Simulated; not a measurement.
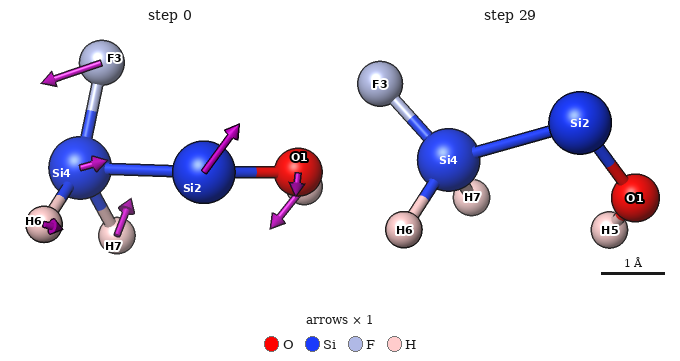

The structure of Si$_{2}$H$_{3}$OF before (left) and after (right) a relaxation, at one scale. The purple arrows give the displacements, at their true length.

Style: ball-and-stick. Shown face on.

These are results of an electronic-structure code, RKS PBE-D4/def2-SVP, not measurements. Settings: force threshold 0.03 eV/Å; at most 250 steps.

### Describe what moved and what it gained.

F3 moves most after the best rigid fit: 1.04 Å. By element the largest moves are F 1.04 Å, Si 1.00 Å, H 0.91 Å, O 0.41 Å. Among the contacts that change: Si2–Si4 2.249 → 2.464 Å, O1–Si2 1.622 → 1.695 Å, F3–Si4 1.710 → 1.650 Å, O1–H5 0.961 → 0.979 Å. Among the angles between lasting bonds that change: O1–Si2–Si4 129.0° → 92.5°, Si2–Si4–F3 82.7° → 117.3°, F3–Si4–H6 133.3° → 107.6°. Among other motions, groups turn about Si2–Si4 by about 65°, O1–Si2 by about 25°. After 26 accepted moves (29 points after the start) the energy has fallen by 2.771 eV. The largest force component goes from 3.6 to 0.018 eV/Å. The line search rejected the trial steps at points 5, 24, 27 of the run, counted from 0. The forces were under the threshold at step 14 (counted from 0), but the run went on from there. The run took 33 s on 2 threads of Arm Neoverse V2 (shared host).
